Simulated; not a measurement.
**CH₈AlClSi₂: density, localisation and related maps**

```yaml
atoms:
  - { symbol: Si, position_ang: [-1.2449, 1.0317, 1.0852] }
  - { symbol: C, position_ang: [0.3412, 0.0907, 1.5037] }
  - { symbol: Al, position_ang: [0.3667, -0.7200, 3.2932] }
  - { symbol: Si, position_ang: [-0.6766, -2.9201, 3.6667] }
  - { symbol: Cl, position_ang: [-2.6471, -2.3448, 4.2115] }
  - { symbol: H, position_ang: [-1.4807, 2.1261, 2.0852] }
  - { symbol: H, position_ang: [-1.1716, 1.6529, -0.2790] }
  - { symbol: H, position_ang: [-2.4253, 0.1061, 1.1214] }
  - { symbol: H, position_ang: [0.4723, -0.6888, 0.7319] }
  - { symbol: H, position_ang: [1.1808, 0.8039, 1.4168] }
  - { symbol: H, position_ang: [0.9425, 0.0852, 4.5477] }
  - { symbol: H, position_ang: [-0.1526, -3.7500, 4.8022] }
  - { symbol: H, position_ang: [-0.8214, -3.8235, 2.4760] }
```

Method: RKS PBE0/cc-pVDZ.

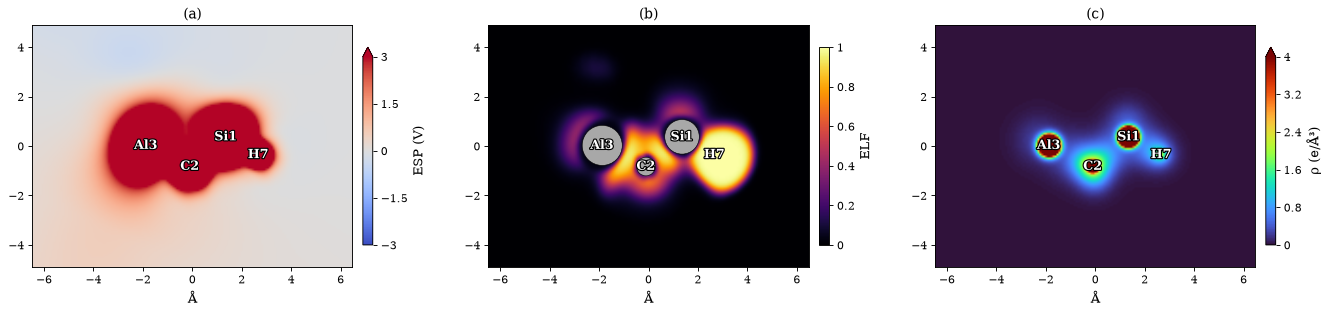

Figure 1. (a) electrostatic potential; (b) electron localisation function; (c) electron density on the plane of atoms C2, Si1 and H7. Grey discs cover the atomic cores in the ELF map.

### What do the fields say about this system?

- Atoms in the plane: Si, C, Al and H.
- C–Si (1.89 Å): the density is about 0.87 e/Å³ at the midpoint; the ELF peaks at about 0.95 between the atoms, as expected for a covalent bond.
- C–Al (1.96 Å): the density is about 0.66 e/Å³ at the midpoint; the ELF peaks at about 0.95 between the atoms, as expected for a shared but strongly polarised pair.
- Si–H (1.50 Å): ρ is about 0.74 e/Å³ halfway; the ELF climbs to about 1 towards the hydrogen, as it does in any bond to H.
- In this plane, outside the dense part of the molecule, the potential is most negative (−0.4 V) near Cl5, which lies off the plane.

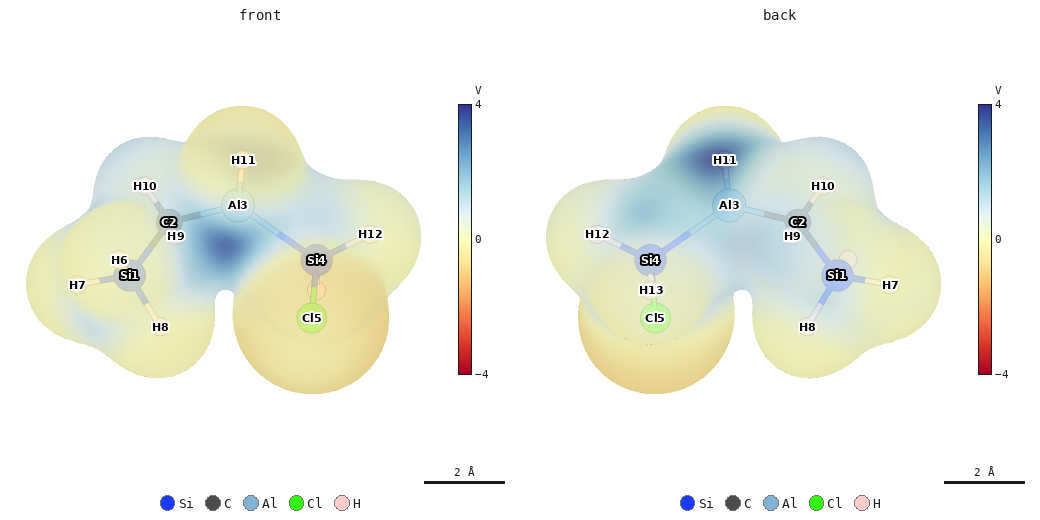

Figure 2. The electrostatic potential painted on the density surface at 0.002 e/bohr³, seen from the front and from behind; the colour scale runs from red (negative) to blue (positive).

### Which sites attract a positive test charge, and which a negative one?

A positive charge is drawn to the negative regions and a negative charge to the positive ones. The most negative region (about −0.7 V, or −16 kcal/mol for a unit charge) lies over Cl5, the most positive (about +3.4 V, or +78 kcal/mol for a unit charge) over Al3.

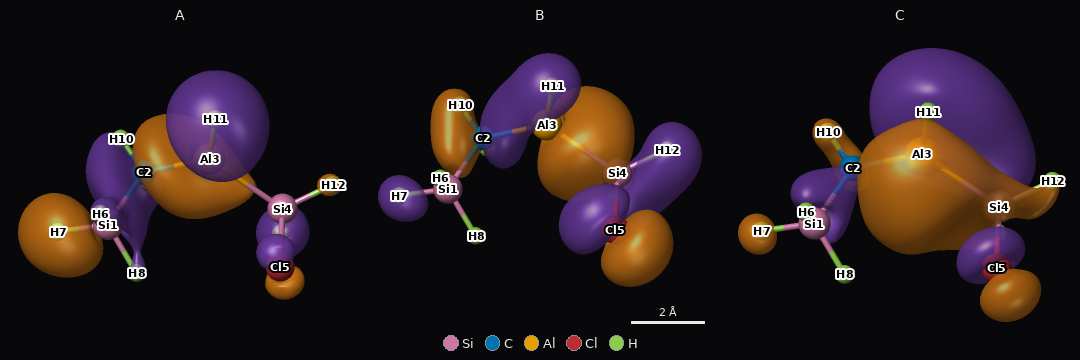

Figure 3. Three frontier orbitals at ±0.06 Å⁻³ᐟ² (orange and purple are the two phases), in no order.

### Which picture is the HOMO−1, the HOMO and the LUMO?

A is the HOMO−1 (−8.30 eV). It lies mainly on C2 (about 25 %), Al3 (about 20 %), H11 (about 20 %), Si1 (about 10 %) and H7 (about 10 %). B is the HOMO (−7.40 eV). Its weight (Hirshfeld) is mainly on Si4 (about 30 %), Al3 (about 20 %), Cl5 (about 20 %) and C2 (about 10 %). C is the LUMO (−2.09 eV). It lies mainly on Al3 (about 60 %), Si4 (about 15 %) and Cl5 (about 10 %).

### What is the HOMO–LUMO gap?

5.31 eV between the orbital energies.

Time and hardware: the PBE0/cc-pVDZ relaxation behind this (13 atoms in its input) took 2 min (wall time) on 2 threads of Intel Xeon at 2.8 GHz (Skylake/Cascade Lake), with a peak memory of 0.36 GiB. Command: `dft run input.yaml --threads 2 --pin off --max-ram 3072MiB --backend cpu --events-out ev --progress --plain --runs-dir out`. The host was shared, so the time is rough. The program was a development build.
